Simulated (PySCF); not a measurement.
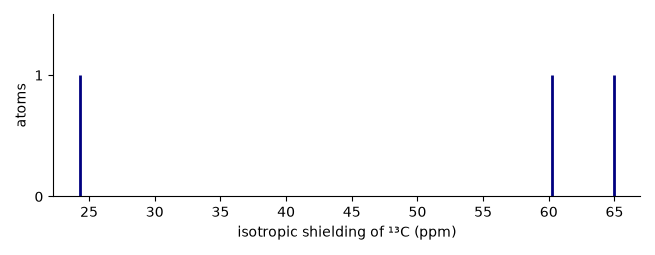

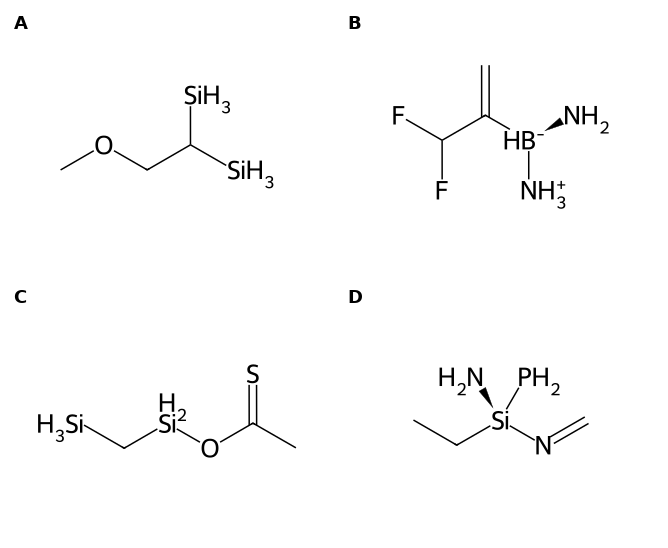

The sticks are computed shieldings of one of the molecules, for one fixed geometry (GFN2-xTB) with near-equal lines merged to their mean. Low shielding means a high chemical shift. Method: GIAO PBE0/pcSseg-1 NMR shielding, non-relativistic, gas phase (PySCF 2.14.0).

Which molecule gives this pattern?

B, `C=C([B@@H-](N)[NH3+])C(F)F`. Its 3 C atoms give lines at 24.3, 60.2, 64.9 ppm.

The geometry is semi-empirical. Around B, P, Si such bond lengths and angles can be off by a tenth of an ångström or more and by several degrees, and values that hang on the shape move with them.

Cost: 4 timed runs behind this (PBE0/pcSseg-1 NMR shielding; inputs of 17 to 18 atoms) took 27 to 34 s of wall time each, on one thread of Arm Neoverse V1. The hosts were shared with other jobs.
